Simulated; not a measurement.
System: SnS, space group Fm-3m (No. 225), 2 atoms in the cell, LiH-225 type type.

```
Sn S
1.0
     0.00000    2.86360    2.86360
     2.86360    0.00000    2.86360
     2.86360    2.86360    0.00000
Sn S
1 1
Cartesian
  0.0000 0.0000 0.0000
  2.8636 2.8636 2.8636
```

Method: DFT, PBEsol, plane waves, PAW, no spin polarisation, 8×8×8 k mesh, 420 eV cutoff, Fermi-Dirac smearing of 0.03 eV.

What does the calculation give for the electronic structure?

There is a gap; over the k points computed it is 0.70 eV (indirect; the smallest direct gap is 0.83 eV). The upper group of valence states starts about 8.4 eV under the valence-band top, with a gap beneath it; it holds about 8 electrons a cell.

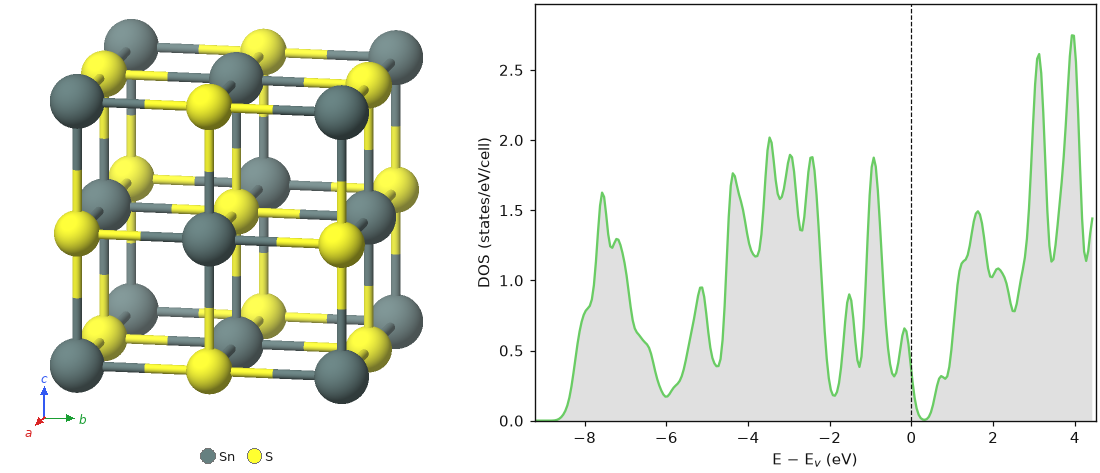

Density of states, beside the structure. Energies are counted from the top of the valence band. The curve is built from the levels of the k mesh with Gaussians 0.3 eV wide, which also blur the band edges.

Cost: the PBEsol single point behind this (2 atoms in its input) took 0.97 s of wall time on 2 threads of AMD EPYC 7R13 (Zen 3), with a peak memory of 0.51 GiB. The host was shared, so the time is rough. The program was a development build.
